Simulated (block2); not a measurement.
**A workflow on C2H2O (oxirene)**

Wanted: a single-point energy (singlet C2H2O, DMRG-CASCI(12 orbitals)/cc-pVDZ), then a single-point energy (doublet C2H2O+, DMRG-CASCI(12 orbitals)/cc-pVDZ), then the energy (triplet C2H2O, DMRG-CASCI(12 orbitals)/cc-pVDZ) of C2H2O. 

The calculation is run with block2 0.5.4.

## (1) The system as given

C2H2O has 5 atoms, charge 0, and is taken as a singlet. As SMILES, `C1=CO1`. The coordinates come from a GFN2-xTB relaxation.

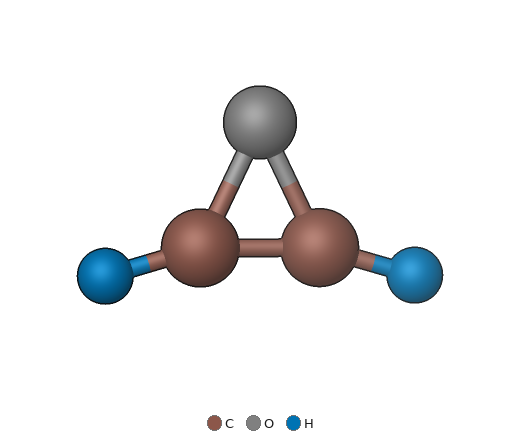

Viewed from a chosen angle; carbon brown, oxygen grey, hydrogen blue.

## (2) A single-point energy at DMRG-CASCI(12 orbitals)/cc-pVDZ (run 1)

Input file make_fcidump.py:

```python
from pyscf import ao2mo, gto, mcscf, mp, scf
from pyscf.tools import fcidump

geom = [
    ("C", (-0.559110, -0.173040, -0.288060)),
    ("C", (0.461410, 0.426100, 0.176630)),
    ("O", (0.390690, -1.011880, 0.447040)),
    ("H", (-1.470430, -0.398190, -0.769700)),
    ("H", (1.177450, 1.156990, 0.434080)),
]
mol = gto.M(
    atom=geom,
    basis="cc-pvdz",
    charge=0,
    verbose=4,
)
print("nao = %d" % (mol.nao))
mf = scf.RHF(mol)
mf.conv_tol = 1e-10
mf.max_cycle = 200
mf.kernel()
if not mf.converged:
    mf = mf.newton().run(mf.mo_coeff, mf.mo_occ)
print(f"reference energy = {mf.e_tot:.10f}")
occ_no, mo = mcscf.addons.make_natural_orbitals(mp.MP2(mf, frozen=3).run())
mf.mo_coeff = mo
cas = mcscf.CASCI(mf, 12, 12)
h1, ecore = cas.get_h1eff()
fcidump.from_integrals("FCIDUMP", h1, cas.get_h2eff(), 12, 12, nuc=ecore, ms=0)
ci = mcscf.CASCI(mf, 12, (6, 6))
ci.fix_spin_(ss=0)
ci.fcisolver.conv_tol = 1e-10
ci.fcisolver.max_cycle = 200
ci.kernel()
print(f"E(FCI) = {ci.e_tot:.10f}")
```

Input file input.conf:

```
sym c1
orbitals FCIDUMP
nelec 12
spin 0
irrep 1
schedule
0 50 1E-07 1E-04
4 75 1E-07 1E-04
7 100 1E-07 1E-05
9 100 1E-08 0.0
end
maxiter 15
sweep_tol 1E-06
noreorder
mem 2g
num_thrds 1
prefix ./tmp
outputlevel 1
```

Started as:

```console
$ python make_fcidump.py && block2main input.conf
```

What it wrote:

```text
$ python make_fcidump.py

[... 64 lines left out ...]
converged SCF energy = -151.593986559811
reference energy = -151.5939865598
[... 14 lines left out ...]
sorting_mo_energy = False
[... 14 lines left out ...]
CASCI converged
[... 34 lines left out ...]
integral sym error =            0
[... 51 lines left out ...]
Sweep =   12 | Direction =  forward | Bond dimension =  100 | Noise =  0.00e+00 | Dav threshold =  1.00e-08
Time elapsed =      3.033 | E =    -151.7637809957 | DE = -5.54e-06 | DW = 2.84191e-04

Sweep =   13 | Direction = backward | Bond dimension =  100 | Noise =  0.00e+00 | Dav threshold =  1.00e-08
Time elapsed =      3.348 | E =    -151.7637824201 | DE = -1.42e-06 | DW = 2.84411e-04

Sweep =   14 | Direction =  forward | Bond dimension =  100 | Noise =  0.00e+00 | Dav threshold =  1.00e-08
Time elapsed =      3.671 | E =    -151.7637841838 | DE = -1.76e-06 | DW = 2.84867e-04

ATTENTION: DMRG is not converged to desired tolerance of 1.00000e-06
Final canonical form =  LLLLLLLLLLLC 10
DMRG Energy = -151.763784183801079
```

Wall time 14 s (1 thread of Intel Xeon Platinum 8488C (Sapphire Rapids), shared host); peak memory 0.3 GiB.

The iterations ended before the threshold was met.

## (3) The doublet cation: a single-point energy at DMRG-CASCI(12 orbitals)/cc-pVDZ (start occupation bias 0.1) (run 2)

Input file make_fcidump.py:

```python
from pyscf import ao2mo, gto, mcscf, mp, scf
from pyscf.tools import fcidump

mol = gto.M(atom="""
C     -0.559110    -0.173040    -0.288060
C      0.461410     0.426100     0.176630
O      0.390690    -1.011880     0.447040
H     -1.470430    -0.398190    -0.769700
H      1.177450     1.156990     0.434080
""", basis="cc-pvdz", charge=1, spin=1, verbose=3)
print("basis functions: %d" % (mol.nao))
mf = scf.ROHF(mol)
mf.conv_tol = 1e-10
mf.max_cycle = 200
mf.kernel()
if not mf.converged:
    mf = mf.newton().run(mf.mo_coeff, mf.mo_occ)
print("reference energy: %.10f" % (mf.e_tot))
# rotate to MP2 natural orbitals
occ_no, mo = mcscf.addons.make_natural_orbitals(mp.MP2(mf.to_uhf(), frozen=3).run())
mf.mo_coeff = mo
# FCIDUMP for the DMRG program
cas = mcscf.CASCI(mf, 12, 11)
h1, ecore = cas.get_h1eff()
fcidump.from_integrals("FCIDUMP", h1, cas.get_h2eff(), 12, 11, nuc=ecore, ms=1)
# FCI check
ci = mcscf.CASCI(mf, 12, (6, 5))
ci.fix_spin_(ss=0.75)
ci.fcisolver.conv_tol = 1e-10
ci.fcisolver.max_cycle = 200
ci.kernel()
print(f"exact diagonalisation: {ci.e_tot:.10f}")
```

Input file input.conf:

```
sym c1
orbitals FCIDUMP
nelec 11
spin 1
irrep 1
occ 2 2 2 2 2 1 0 0 0 0 0 0
cbias 0.1
schedule
0 25 1E-09 1E-04
3 50 1E-09 1E-04
5 100 1E-09 1E-05
8 100 1E-10 0.0
end
maxiter 14
sweep_tol 1E-06
fiedler
mem 1g
num_thrds 1
prefix ./tmp
outputlevel 2
onepdm
```

Started as:

```console
$ python make_fcidump.py && block2main input.conf
```

What it wrote:

```text
$ python make_fcidump.py
basis functions: 52
converged SCF energy = -151.318257006222
reference energy: -151.3182570062
E(UMP2) = -151.730793133293  E_corr = -0.412536127070205
E(SCS-UMP2) = -151.719913672391  E_corr = -0.401656666168405
CASCI E = -151.489328070372  E(CI) = -33.7554001768551  S^2 = 0.7500000
exact diagonalisation: -151.4893280704

$ block2main input.conf

[... 129 lines left out ...]
 <-- Site =    5-   6 .. Mmps =   50 Ndav =  11 E =   -151.2959603405 Error = 2.50e-05 FLOPS = 3.79e+09 Tdav = 0.06 T = 0.08
[... 77 lines left out ...]
 <-- Site =    7-   8 .. Mmps =  100 Ndav =   5 E =   -151.4890916426 Error = 8.23e-08 FLOPS = 7.78e+09 Tdav = 0.04 T = 0.06
[... 94 lines left out ...]
 --> Site =    5-   6 .. Nterms =           13 Error =  0.000009315151/ 0.000000000000 FLOPS = 1.29e+10 Tmult = 0.00 T = 0.01
 --> Site =    6-   7 .. Nterms =           11 Error =  0.000027255518/ 0.000000000000 FLOPS = 1.34e+10 Tmult = 0.00 T = 0.01
 --> Site =    7-   8 .. Nterms =            9 Error =  0.000002509116/ 0.000000000000 FLOPS = 8.05e+09 Tmult = 0.00 T = 0.00
 --> Site =    8-   9 .. Nterms =            7 Error =  0.000000000000/ 0.000000000000 FLOPS = 3.45e+09 Tmult = 0.00 T = 0.00
 --> Site =    9-  10 .. Nterms =            5 Error =  0.000000000000/ 0.000000000000 FLOPS = 1.59e+09 Tmult = 0.00 T = 0.00
 --> Site =   10-  11 .. Nterms =            4 Error =  0.000000000000/ 0.000000000000 FLOPS = 1.92e+08 Tmult = 0.00 T = 0.00
[... 7 lines left out ...]
NPDM Sorting | Nsites =    12 | Nmaxops =  2 | DotSite = 2 | SymbolFree = T | Compressed = T | LowMem = F | Mem = 1.12 KB
 Site =     0 ..  T = 0.000
 Site =     1 ..  T = 0.000
 Site =     2 ..  T = 0.000
 Site =     3 ..  T = 0.000
 Site =     4 ..  T = 0.000
 Site =     5 ..  T = 0.000
 Site =     6 ..  T = 0.000
 Site =     7 ..  T = 0.000
 Site =     8 ..  T = 0.000
 Site =     9 ..  T = 0.000
 Site =    10 ..  T = 0.000
Ttotal =      0.000

DMRG OCC =   1.992 1.985 1.958 1.950 1.934 1.016 0.048 0.043 0.042 0.016 0.007 0.010
```

Run time: 19 s. Hardware: 1 thread of Intel Xeon Platinum 8488C (Sapphire Rapids), shared host; peak memory 0.28 GiB.

## (4) The triplet: the energy at DMRG-CASCI(12 orbitals)/cc-pVDZ (start occupation bias 0.2) (run 4)

Input file prepare.py:

```python
from pyscf import ao2mo, gto, mcscf, mp, scf
from pyscf.tools import fcidump

geom = """
C
C 1 1.271364
O 2 1.464892 1 64.28586
H 1 1.05507 2 163.89403 3 179.92072
H 2 1.05508 1 163.82203 4 -0.29601
"""
mol = gto.M(
    atom=geom,
    basis="cc-pvdz",
    spin=2,
    verbose=3,
)
print("basis functions         : %d" % (mol.nao))
mf = scf.ROHF(mol)
mf.conv_tol = 1e-10
mf.max_cycle = 200
mf.kernel()
if not mf.converged:
    mf = mf.newton().run(mf.mo_coeff, mf.mo_occ)
print("reference energy        : %.10f" % (mf.e_tot))
# rotate to MP2 natural orbitals
occ_no, mo = mcscf.addons.make_natural_orbitals(mp.MP2(mf.to_uhf(), frozen=3).run())
mf.mo_coeff = mo
# write the integrals of the correlated orbitals
cas = mcscf.CASCI(mf, 12, 12)
h1, ecore = cas.get_h1eff()
fcidump.from_integrals("FCIDUMP", h1, cas.get_h2eff(), 12, 12, nuc=ecore, ms=2)
# FCI check
ci = mcscf.CASCI(mf, 12, (7, 5))
ci.fix_spin_(ss=2)
ci.fcisolver.conv_tol = 1e-10
ci.fcisolver.max_cycle = 200
ci.kernel()
print(f"E(FCI)                  : {ci.e_tot:.10f}")
```

Input file dmrg.conf:

```
sym c1
orbitals FCIDUMP
nelec 12
spin 2
irrep 1
occ 2 2 2 2 2 1 1 0 0 0 0 0
cbias 0.2
schedule
0 75 1E-08 1E-04
2 100 1E-08 1E-05
6 100 1E-09 0.0
end
maxiter 12
sweep_tol 1E-06
fiedler
mem 1g
num_thrds 1
prefix ./tmp
outputlevel 2
onepdm
```

Started as:

```console
$ python prepare.py && block2main dmrg.conf
```

What it wrote:

```text
$ python prepare.py
basis functions         : 52
converged SCF energy = -151.51810183962
reference energy        : -151.5181018396
E(UMP2) = -151.941591576774  E_corr = -0.423489737153948
E(SCS-UMP2) = -151.927363631418  E_corr = -0.409261791798395
CASCI E = -151.660837370504  E(CI) = -34.0443575106600  S^2 = 2.0000000
E(FCI)                  : -151.6608373705

$ block2main dmrg.conf

[... 113 lines left out ...]
 --> Site =   10-  11 .. Mmps =   19 Ndav =   1 E =   -151.6606883705 Error = 9.80e-19 FLOPS = 2.41e+09 Tdav = 0.00 T = 0.00
[... 69 lines left out ...]
 --> Site =    0-   1 .. Mmps =    3 Ndav =   1 E =   -151.6607436397 Error = 0.00e+00 FLOPS = 2.34e+09 Tdav = 0.00 T = 0.00
[... 77 lines left out ...]
 --> Site =    5-   6 .. Nterms =           13 Error =  0.000005546422/ 0.000000000000 FLOPS = 1.30e+10 Tmult = 0.00 T = 0.01
 --> Site =    6-   7 .. Nterms =           11 Error =  0.000015365818/ 0.000000000000 FLOPS = 1.38e+10 Tmult = 0.00 T = 0.01
 --> Site =    7-   8 .. Nterms =            9 Error =  0.000001343638/ 0.000000000000 FLOPS = 6.66e+09 Tmult = 0.00 T = 0.00
 --> Site =    8-   9 .. Nterms =            7 Error =  0.000000000000/ 0.000000000000 FLOPS = 3.28e+09 Tmult = 0.00 T = 0.00
 --> Site =    9-  10 .. Nterms =            5 Error =  0.000000000000/ 0.000000000000 FLOPS = 1.47e+09 Tmult = 0.00 T = 0.00
 --> Site =   10-  11 .. Nterms =            4 Error =  0.000000000000/ 0.000000000000 FLOPS = 2.69e+08 Tmult = 0.00 T = 0.00
[... 7 lines left out ...]
NPDM Sorting | Nsites =    12 | Nmaxops =  2 | DotSite = 2 | SymbolFree = T | Compressed = T | LowMem = F | Mem = 1.12 KB
 Site =     0 ..  T = 0.000
 Site =     1 ..  T = 0.000
 Site =     2 ..  T = 0.000
 Site =     3 ..  T = 0.000
 Site =     4 ..  T = 0.000
 Site =     5 ..  T = 0.000
 Site =     6 ..  T = 0.000
 Site =     7 ..  T = 0.000
 Site =     8 ..  T = 0.000
 Site =     9 ..  T = 0.000
 Site =    10 ..  T = 0.000
Ttotal =      0.000

DMRG OCC =   1.991 1.988 1.964 1.962 1.956 1.019 1.002 0.042 0.040 0.014 0.013 0.008
```

Run time: 17 s. Hardware: 1 thread of Intel Xeon Platinum 8488C (Sapphire Rapids), shared host; peak memory 0.26 GiB.

## (5) Summary of results

| quantity | value |
| --- | --- |
| doublet cation: total energy | -151.48924 Eh |
| triplet: total energy | -151.66078 Eh |
| run 1, DMRG-CASCI(12 orbitals)/cc-pVDZ | no result (not converged) |

What this shows: 1 of the 3 runs did not end normally.
